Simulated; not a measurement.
# Dielectric response of MgSe (110) films, part 3 of 4

How well do thin rocksalt MgSe (110) films screen a perpendicular field?

Plane-wave DFT, PBEsol, built-in PAW.

So far. Step 7 (Relaxing in the field, 10 atoms, field -0.05 V/Å): The dipole is -0.0592 e·Å, and the gap on the mesh 0.771 eV. Step 8 (Response with the atoms relaxed, 10 atoms, units 5): The induced dipole is that of a conductor 10.16 Å thick.

### 9. Relaxing the slab, 16 atoms, units 8

This step: plane-wave DFT, PBEsol, built-in PAW.

System of this step: MgSe (110), 8 units. The cell holds 16 atoms: 8 Mg and 8 Se. Cell: a = 3.861 Å, b = 5.460 Å, c = 31.513 Å, α = 90.0°, β = 90.0°, γ = 90.0°. It derives from MgSe (rocksalt MgSe). Vacuum lies along c.

The next thickness, treated alike, so that differences show the interior and the faces cancel.

Contents of input.yaml:

```yaml
crystal:
  lattice:
    - [3.86080303, 0.0, 0.0]
    - [0.0, 5.46, 0.0]
    - [0.0, 0.0, 31.5128105885]
  atoms:
    - { symbol: Mg, position: [0.5, 0.5, 0.2855981371] }
    - { symbol: Se, position: [0.5, 0.0, 0.2855981371] }
    - { symbol: Mg, position: [0.0, 0.0, 0.3468558122] }
    - { symbol: Se, position: [0.0, 0.5, 0.3468558122] }
    - { symbol: Mg, position: [0.5, 0.5, 0.4081134873] }
    - { symbol: Se, position: [0.5, 0.0, 0.4081134873] }
    - { symbol: Mg, position: [0.0, 0.0, 0.4693711624] }
    - { symbol: Se, position: [0.0, 0.5, 0.4693711624] }
    - { symbol: Mg, position: [0.5, 0.5, 0.5306288376] }
    - { symbol: Se, position: [0.5, 0.0, 0.5306288376] }
    - { symbol: Mg, position: [0.0, 0.0, 0.5918865127] }
    - { symbol: Se, position: [0.0, 0.5, 0.5918865127] }
    - { symbol: Mg, position: [0.5, 0.5, 0.6531441878] }
    - { symbol: Se, position: [0.5, 0.0, 0.6531441878] }
    - { symbol: Mg, position: [0.0, 0.0, 0.7144018629] }
    - { symbol: Se, position: [0.0, 0.5, 0.7144018629] }
kpoints:
  mp_grid: { grid: [8, 6, 1] }
hamiltonian:
  xc: pbesol
scf:
  occupations: { method: fixed }
  convergence: { dr2_threshold: 1.0e-09 }
efield:
  axis: 3
  dipole_correction: true
  ramp_position: 0.97
  ramp_width: 0.06
relax:
  f_tol: 0.003
  max_steps: 100
output:
  eigenvalues: true
  write_potential: true
  write_density: true
  volumetric_format: npy
  elf: true
```

The run is started by

```
$ dft run input.yaml --threads 4 --pin off --max-ram 12288MiB --backend cpu --events-out ev --progress --plain --runs-dir out
```

Numbers of over 12 decimals in the logs are rounded to 6 here.

Log:

```text
[...]
Crystal: 16 atoms, lattice volume = 664.290 Å³
Basis set: ecut = 420 eV, 13011 PW (Γ), exchange–correlation on 54×80×432 points (8 copies of the dense FFT grid, shifted against one another)
Bands: 125, of which v1, the nominal top of the filled ones, is band 104 counted from 1 (103 counted from 0)
Symmetry: 4 space group operations
k-points: 20 of 48
[...]
- { symbol: Mg, position: [0.5, 0.5, 0.533587] }
    - { symbol: Se, position: [0.5, 0.0, 0.529247] }
    - { symbol: Mg, position: [0.0, 0.0, 0.587789] }
    - { symbol: Se, position: [0.0, 0.5, 0.593126] }
    - { symbol: Mg, position: [0.5, 0.5, 0.660059] }
    - { symbol: Se, position: [0.5, 0.0, 0.651146] }
    - { symbol: Mg, position: [0.0, 0.0, 0.704725] }
    - { symbol: Se, position: [0.0, 0.5, 0.717019] }
[key lines of the parts left out:]
SCF converged after 7 iterations
Free energy (F): -58708.128454 eV
Fermi energy:    1.406979 eV
Dipole field:    D = 0.000000 V/Å  (p = 0.000001 e·Å, saw-weighted, corrected)
Work function:   Φ+ = 4.9654 eV   Φ− = 4.9654 eV
```

Elapsed: 6.3 min, on 4 threads of Arm Neoverse V1, shared host; peak memory 2.5 GiB.

Relaxation path:

```
step  energy less that of the first step (eV)  largest force component (eV/Å)
   1                                   0.0000                          0.9239
   2                                  -0.3122                          0.3258
   3                                  -0.3886                          0.1255
   4                                  -0.3954                          0.0272
   5                                  -0.3962                          0.0056
   6                                  -0.3962                          0.0006
```

The run keeps the 4 symmetry operations that it works with, so distortions that break them were not tested.

The atoms that moved most (Å):

```
atom     dx     dy      dz  length
 Mg1  0.000  0.000   0.305   0.305
Mg15  0.000  0.000  -0.305   0.305
 Mg3  0.000  0.000  -0.218   0.218
Mg13  0.000  0.000   0.218   0.218
 Mg5  0.000  0.000   0.129   0.129
Mg11  0.000  0.000  -0.129   0.129
 Mg7  0.000  0.000  -0.093   0.093
 Mg9  0.000  0.000   0.093   0.093
```

The relaxation took 6 steps and lowered the energy by 0.40 eV; the largest force on the free atoms ends at 5.6e-4 eV/Å.

The gap is 1.18 eV, with the valence edge 4.97 eV and the conduction edge 3.78 eV under the upper vacuum level.

### 10. Single point, 16 atoms, units 8, field 0.1 V/Å

Contents of input.yaml:

```yaml
crystal:
  lattice:
    - [3.86080303, 0.0, 0.0]
    - [0.0, 5.46, 0.0]
    - [0.0, 0.0, 31.5128105885]
  atoms:
    - { symbol: Mg, position: [0.5, 0.5, 0.295274749] }
    - { symbol: Se, position: [0.5, 0.0, 0.2829809537] }
    - { symbol: Mg, position: [0.0, 0.0, 0.3399413094] }
    - { symbol: Se, position: [0.0, 0.5, 0.3488540958] }
    - { symbol: Mg, position: [0.5, 0.5, 0.4122107281] }
    - { symbol: Se, position: [0.5, 0.0, 0.4068740901] }
    - { symbol: Mg, position: [0.0, 0.0, 0.4664125865] }
    - { symbol: Se, position: [0.0, 0.5, 0.4707532588] }
    - { symbol: Mg, position: [0.5, 0.5, 0.5335874108] }
    - { symbol: Se, position: [0.5, 0.0, 0.5292467397] }
    - { symbol: Mg, position: [0.0, 0.0, 0.5877892732] }
    - { symbol: Se, position: [0.0, 0.5, 0.5931259061] }
    - { symbol: Mg, position: [0.5, 0.5, 0.6600586903] }
    - { symbol: Se, position: [0.5, 0.0, 0.6511459039] }
    - { symbol: Mg, position: [0.0, 0.0, 0.7047252556] }
    - { symbol: Se, position: [0.0, 0.5, 0.7170190492] }
kpoints:
  mp_grid: { grid: [8, 6, 1] }
hamiltonian:
  xc: pbesol
scf:
  occupations: { method: fixed }
  convergence: { dr2_threshold: 1.0e-10 }
efield:
  axis: 3
  dipole_correction: true
  ramp_position: 0.9677
  ramp_width: 0.0646
  amplitude: 0.1
output:
  write_potential: true
  write_density: true
  volumetric_format: npy
```

Log:

```text
[...]
Crystal: 16 atoms, lattice volume = 664.290 Å³
Basis set: ecut = 420 eV, 13011 PW (Γ)
Bands: 125, of which v1, the nominal top of the filled ones, is band 104 counted from 1 (103 counted from 0)
Symmetry: 4 space group operations
k-points: 20 of 48
[...]
k-point 0: bands = [... 100 lower, 0.9094, 1.0369, 1.3125, 1.5003, 2.5446, 2.7356, 3.4893, 4.0168, ... 17 higher]
  k-point 1: bands = [... 100 lower, 0.8278, 0.9066, 1.2675, 1.4573, 2.9674, 3.1664, 3.7379, 4.2736, ... 17 higher]
  k-point 2: bands = [... 100 lower, 0.6578, 0.6689, 1.1956, 1.3863, 3.6677, 3.8942, 4.3539, 4.7123, ... 17 higher]
  k-point 19: bands = [... 100 lower, 0.3759, 0.4188, 0.5516, 0.6969, 4.3333, 4.4935, 5.4612, 5.5017, ... 17 higher]
[key lines of the parts left out:]
SCF converged after 14 iterations
Free energy (F): -58708.136936 eV
Fermi energy:    1.500319 eV
Dipole field:    D = 0.044922 V/Å  (p = 0.164913 e·Å, saw-weighted, corrected)
```

The job ended after 91 s (4 threads; peak memory 2.8 GiB).

The dipole is 0.165 e·Å, and the gap on the mesh 1.044 eV.

### 11. Single point, 16 atoms, units 8, field -0.1 V/Å

Edit input.yaml of step 10 so:

```diff
@@ -34,3 +34,3 @@
   ramp_width: 0.0646
-  amplitude: 0.1
+  amplitude: -0.1
 output:
```

Log:

```text
[...]
Crystal: 16 atoms, lattice volume = 664.290 Å³
Basis set: ecut = 420 eV, 13011 PW (Γ)
Bands: 125, of which v1, the nominal top of the filled ones, is band 104 counted from 1 (103 counted from 0)
Symmetry: 4 space group operations
k-points: 20 of 48
[...]
k-point 0: bands = [... 100 lower, 0.9094, 1.0369, 1.3125, 1.5003, 2.5446, 2.7356, 3.4893, 4.0168, ... 17 higher]
  k-point 1: bands = [... 100 lower, 0.8278, 0.9066, 1.2675, 1.4573, 2.9674, 3.1664, 3.7379, 4.2736, ... 17 higher]
  k-point 2: bands = [... 100 lower, 0.6578, 0.6689, 1.1956, 1.3863, 3.6677, 3.8942, 4.3539, 4.7123, ... 17 higher]
  k-point 19: bands = [... 100 lower, 0.3759, 0.4188, 0.5516, 0.6969, 4.3333, 4.4935, 5.4612, 5.5017, ... 17 higher]
[key lines of the parts left out:]
SCF converged after 14 iterations
Free energy (F): -58708.136936 eV
Fermi energy:    1.500327 eV
Dipole field:    D = -0.044922 V/Å  (p = -0.164913 e·Å, saw-weighted, corrected)
```

Elapsed: 89 s, on 4 threads; peak memory 2.8 GiB; 5.8 min of CPU time.

The dipole is -0.165 e·Å, and the gap on the mesh 1.044 eV.

### 12. Response with the atoms held, 16 atoms, units 8

This step: plane-wave DFT, PBEsol, built-in PAW; response to a field along the normal, atoms held.

Local field over the applied field, running mean. From the potentials at -0.1 and 0.1 V/Å; running mean over 1.93 Å, taken twice. Table of local field over applied field by z:

```
z (Å)  local field over applied field
    4                           0.999
    5                           0.991
    6                           0.941
    7                           0.760
    8                           0.443
    9                           0.183
   10                           0.114
   11                           0.139
   12                           0.147
   13                           0.140
   14                           0.140
   15                           0.144
   16                           0.145
   17                           0.142
   18                           0.139
   19                           0.143
   20                           0.147
   21                           0.125
   22                           0.126
   23                           0.289
   24                           0.606
   25                           0.869
   26                           0.975
   27                           0.997
```

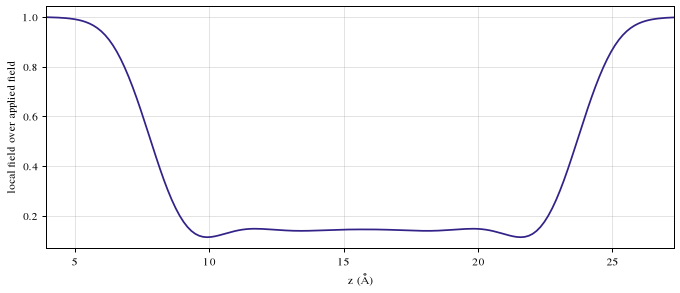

Local field over applied field, plotted against z.

The induced dipole is that of a conductor 14.16 Å thick.

### 13. Relaxing the slab, 24 atoms, units 12

This step: plane-wave DFT, PBEsol, built-in PAW.

System of this step: MgSe (110), 12 units. The cell holds 24 atoms: 12 Mg and 12 Se. Cell: a = 3.861 Å, b = 5.460 Å, c = 39.234 Å, α = 90.0°, β = 90.0°, γ = 90.0°. It derives from MgSe (rocksalt MgSe). Vacuum lies along c.

The next thickness, treated alike, so that differences show the interior and the faces cancel.

Contents of input.yaml:

```yaml
crystal:
  lattice:
    - [3.86080303, 0.0, 0.0]
    - [0.0, 5.46, 0.0]
    - [0.0, 0.0, 39.234416639]
  atoms:
    - { symbol: Mg, position: [0.5, 0.5, 0.2293904376] }
    - { symbol: Se, position: [0.5, 0.0, 0.2293904376] }
    - { symbol: Mg, position: [0.0, 0.0, 0.2785921762] }
    - { symbol: Se, position: [0.0, 0.5, 0.2785921762] }
    - { symbol: Mg, position: [0.5, 0.5, 0.3277939148] }
    - { symbol: Se, position: [0.5, 0.0, 0.3277939148] }
    - { symbol: Mg, position: [0.0, 0.0, 0.3769956534] }
    - { symbol: Se, position: [0.0, 0.5, 0.3769956534] }
    - { symbol: Mg, position: [0.5, 0.5, 0.4261973921] }
    - { symbol: Se, position: [0.5, 0.0, 0.4261973921] }
    - { symbol: Mg, position: [0.0, 0.0, 0.4753991307] }
    - { symbol: Se, position: [0.0, 0.5, 0.4753991307] }
    - { symbol: Mg, position: [0.5, 0.5, 0.5246008693] }
    - { symbol: Se, position: [0.5, 0.0, 0.5246008693] }
    - { symbol: Mg, position: [0.0, 0.0, 0.5738026079] }
    - { symbol: Se, position: [0.0, 0.5, 0.5738026079] }
    - { symbol: Mg, position: [0.5, 0.5, 0.6230043466] }
    - { symbol: Se, position: [0.5, 0.0, 0.6230043466] }
    - { symbol: Mg, position: [0.0, 0.0, 0.6722060852] }
    - { symbol: Se, position: [0.0, 0.5, 0.6722060852] }
    - { symbol: Mg, position: [0.5, 0.5, 0.7214078238] }
    - { symbol: Se, position: [0.5, 0.0, 0.7214078238] }
    - { symbol: Mg, position: [0.0, 0.0, 0.7706095624] }
    - { symbol: Se, position: [0.0, 0.5, 0.7706095624] }
kpoints:
  mp_grid: { grid: [8, 6, 1] }
hamiltonian:
  xc: pbesol
scf:
  occupations: { method: fixed }
  convergence: { dr2_threshold: 1.0e-09 }
efield:
  axis: 3
  dipole_correction: true
  ramp_position: 0.97
  ramp_width: 0.06
relax:
  f_tol: 0.003
  max_steps: 100
output:
  eigenvalues: true
  dos: { projected: true, e_range: [-7, 7] }
  write_potential: true
  write_density: true
  volumetric_format: npy
checkpoint:
  write: rel12.run
  compress: false
  write_wavefunctions: false
```

Log:

```text
[...]
Crystal: 24 atoms, lattice volume = 827.061 Å³
Basis set: ecut = 420 eV, 16189 PW (Γ), exchange–correlation on 54×80×540 points (8 copies of the dense FFT grid, shifted against one another)
Bands: 188, of which v1, the nominal top of the filled ones, is band 156 counted from 1 (155 counted from 0)
Symmetry: 4 space group operations
k-points: 20 of 48
[...]
- { symbol: Mg, position: [0.5, 0.500000, 0.624319] }
    - { symbol: Se, position: [0.5, 0.0, 0.621922] }
    - { symbol: Mg, position: [0.0, 0.0, 0.669052] }
    - { symbol: Se, position: [0.0, 0.500000, 0.672646] }
    - { symbol: Mg, position: [0.5, 0.500000, 0.726347] }
    - { symbol: Se, position: [0.5, 0.0, 0.719618] }
    - { symbol: Mg, position: [0.0, 0.0, 0.762674] }
    - { symbol: Se, position: [0.0, 0.500000, 0.772212] }
[key lines of the parts left out:]
SCF converged after 7 iterations
Free energy (F): -88063.253385 eV
Fermi energy:    2.709918 eV
Dipole field:    D = -0.000001 V/Å  (p = -0.000002 e·Å, saw-weighted, corrected)
Work function:   Φ+ = 4.9441 eV   Φ− = 4.9441 eV
```

Elapsed: 13 min, on 4 threads; peak memory 4.2 GiB; 52 min of CPU time.

The steps of the relaxation:

```
step  energy less that of the first step (eV)  largest force component (eV/Å)
   1                                   0.0000                          0.9219
   2                                  -0.3111                          0.3248
   3                                  -0.3799                          0.0775
   4                                  -0.3842                          0.0462
   5                                  -0.3854                          0.0056
   6                                  -0.3854                          0.0006
```

The run keeps the 4 symmetry operations that it works with, so distortions that break them were not tested.

The atoms that moved most (Å):

```
atom     dx     dy      dz  length
 Mg1  0.000  0.000   0.311   0.311
Mg23  0.000  0.000  -0.311   0.311
Mg21  0.000  0.000   0.194   0.194
 Mg3  0.000  0.000  -0.194   0.194
 Mg5  0.000  0.000   0.124   0.124
Mg19  0.000  0.000  -0.124   0.124
 Se4  0.000  0.000   0.070   0.070
Se22  0.000  0.000  -0.070   0.070
```

The electron's electrostatic potential energy less the highest filled level oscillates, so the rows of the table below give means over windows of 2.5 Å about each position, cut where the curve ends. Its maxima inside the range that stand out by 2 % of the span (Å: eV): 11.9: -2.35, 15.8: -2.92, 19.6: -3.02, 23.4: -2.92, 27.3: -2.35. Its minima: 10.0: -4.37, 13.8: -3.55, 17.7: -3.32, 21.5: -3.32, 25.4: -3.55, 29.2: -4.37.

Running mean over 1.93 Å of the planar mean; the ramp of the sawtooth is left out. Electron's electrostatic potential energy less the highest filled level against z; means over each step:

```
z (Å)  electron's electrostatic potential energy less the highest filled level (eV)
  5.0                                                                          4.94
  7.5                                                                          2.70
 10.0                                                                         -3.53
 12.5                                                                         -2.89
 15.0                                                                         -3.17
 17.5                                                                         -3.20
 20.0                                                                         -3.12
 22.5                                                                         -3.12
 25.0                                                                         -3.28
 27.5                                                                         -2.91
 30.0                                                                         -2.58
 32.5                                                                          4.29
 35.0                                                                          4.94
```

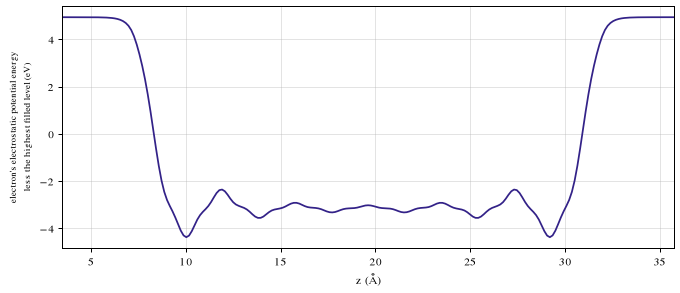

Electron's electrostatic potential energy less the highest filled level, plotted against z.

The relaxation took 6 steps and lowered the energy by 0.39 eV; the largest force on the free atoms ends at 6.5e-4 eV/Å.

The gap is 1.21 eV, with the valence edge 4.94 eV and the conduction edge 3.74 eV under the upper vacuum level.

### 14. Atoms held, 24 atoms, units 12, field 0.1 V/Å

Contents of input.yaml:

```yaml
crystal:
  lattice:
    - [3.86080303, 0.0, 0.0]
    - [0.0, 5.46, 0.0]
    - [0.0, 0.0, 39.234416639]
  atoms:
    - { symbol: Mg, position: [0.5, 0.5, 0.2373264746] }
    - { symbol: Se, position: [0.5, 0.0, 0.2277880417] }
    - { symbol: Mg, position: [0.0, 0.0, 0.2736525226] }
    - { symbol: Se, position: [0.0, 0.5, 0.2803817263] }
    - { symbol: Mg, position: [0.5, 0.5, 0.3309484397] }
    - { symbol: Se, position: [0.5, 0.0, 0.3273535484] }
    - { symbol: Mg, position: [0.0, 0.0, 0.375681233] }
    - { symbol: Se, position: [0.0, 0.5, 0.3780775074] }
    - { symbol: Mg, position: [0.5, 0.5, 0.4274784249] }
    - { symbol: Se, position: [0.5, 0.0, 0.4259008412] }
    - { symbol: Mg, position: [0.0, 0.0, 0.4746468729] }
    - { symbol: Se, position: [0.0, 0.5, 0.4759233969] }
    - { symbol: Mg, position: [0.5, 0.5, 0.5253531254] }
    - { symbol: Se, position: [0.5, 0.0, 0.5240765941] }
    - { symbol: Mg, position: [0.0, 0.0, 0.5725215735] }
    - { symbol: Se, position: [0.0, 0.5, 0.5740991527] }
    - { symbol: Mg, position: [0.5, 0.5, 0.6243187682] }
    - { symbol: Se, position: [0.5, 0.0, 0.6219224897] }
    - { symbol: Mg, position: [0.0, 0.0, 0.6690515615] }
    - { symbol: Se, position: [0.0, 0.5, 0.6726464536] }
    - { symbol: Mg, position: [0.5, 0.5, 0.7263474816] }
    - { symbol: Se, position: [0.5, 0.0, 0.719618277] }
    - { symbol: Mg, position: [0.0, 0.0, 0.7626735288] }
    - { symbol: Se, position: [0.0, 0.5, 0.7722119642] }
kpoints:
  mp_grid: { grid: [8, 6, 1] }
hamiltonian:
  xc: pbesol
scf:
  occupations: { method: fixed }
  convergence: { dr2_threshold: 1.0e-10 }
efield:
  axis: 3
  dipole_correction: true
  ramp_position: 0.97
  ramp_width: 0.06
  amplitude: 0.1
output:
  write_potential: true
  write_density: true
  volumetric_format: npy
```

Log:

```text
[...]
Crystal: 24 atoms, lattice volume = 827.061 Å³
Basis set: ecut = 420 eV, 16189 PW (Γ)
Bands: 188, of which v1, the nominal top of the filled ones, is band 156 counted from 1 (155 counted from 0)
Symmetry: 4 space group operations
k-points: 20 of 48
[...]
k-point 0: bands = [... 152 lower, 2.2991, 2.3958, 2.5582, 2.8611, 3.7927, 4.0576, 4.4768, 4.8921, ... 28 higher]
  k-point 1: bands = [... 152 lower, 2.2255, 2.2717, 2.5131, 2.8180, 4.2044, 4.4776, 4.7661, 5.1674, ... 28 higher]
  k-point 2: bands = [... 152 lower, 2.0124, 2.0345, 2.4417, 2.7472, 4.8983, 5.2113, 5.4626, 5.7789, ... 28 higher]
  k-point 19: bands = [... 152 lower, 1.7234, 1.7894, 1.8549, 2.0889, 5.5671, 5.8332, 6.4072, 6.4682, ... 28 higher]
[key lines of the parts left out:]
SCF converged after 14 iterations
Free energy (F): -88063.265780 eV
Fermi energy:    2.861087 eV
Dipole field:    D = 0.052767 V/Å  (p = 0.241176 e·Å, saw-weighted, corrected)
```

Wall time 3.1 min (4 threads); peak memory 4.9 GiB; 12 min of CPU time.

The dipole is 0.241 e·Å, and the gap on the mesh 0.932 eV.

### 15. Atoms held, 24 atoms, units 12, field -0.1 V/Å

Edit input.yaml of step 14 so:

```diff
@@ -42,3 +42,3 @@
   ramp_width: 0.06
-  amplitude: 0.1
+  amplitude: -0.1
 output:
```

Log:

```text
[...]
Crystal: 24 atoms, lattice volume = 827.061 Å³
Basis set: ecut = 420 eV, 16189 PW (Γ)
Bands: 188, of which v1, the nominal top of the filled ones, is band 156 counted from 1 (155 counted from 0)
Symmetry: 4 space group operations
k-points: 20 of 48
[...]
k-point 0: bands = [... 152 lower, 2.2991, 2.3958, 2.5582, 2.8611, 3.7927, 4.0576, 4.4768, 4.8921, ... 28 higher]
  k-point 1: bands = [... 152 lower, 2.2255, 2.2717, 2.5131, 2.8180, 4.2044, 4.4776, 4.7661, 5.1674, ... 28 higher]
  k-point 2: bands = [... 152 lower, 2.0124, 2.0345, 2.4417, 2.7473, 4.8983, 5.2113, 5.4627, 5.7789, ... 28 higher]
  k-point 19: bands = [... 152 lower, 1.7234, 1.7894, 1.8549, 2.0889, 5.5671, 5.8332, 6.4072, 6.4682, ... 28 higher]
[key lines of the parts left out:]
SCF converged after 14 iterations
Free energy (F): -88063.265780 eV
Fermi energy:    2.861105 eV
Dipole field:    D = -0.052765 V/Å  (p = -0.241171 e·Å, saw-weighted, corrected)
```

Run time: 3.2 min. Hardware: 4 threads; peak memory 4.9 GiB.

The dipole is -0.241 e·Å, and the gap on the mesh 0.932 eV.

[end of part 3 of 4]

[Logs are printed without paths, hosts, clocks, repeated set-up lines and the standing remarks that a program may print on its own settings, such as how far it seeks lower states.]

[Hosts, paths, dates, database ids (printed as entryN), source tags and the programs' standing remarks are cut or masked in the printed files.]

[Maps of the electrostatic potential energy from the program leave out the sawtooth potential of an applied field or a dipole correction, so their vacuum need not be flat; planar profiles and work functions include it.]
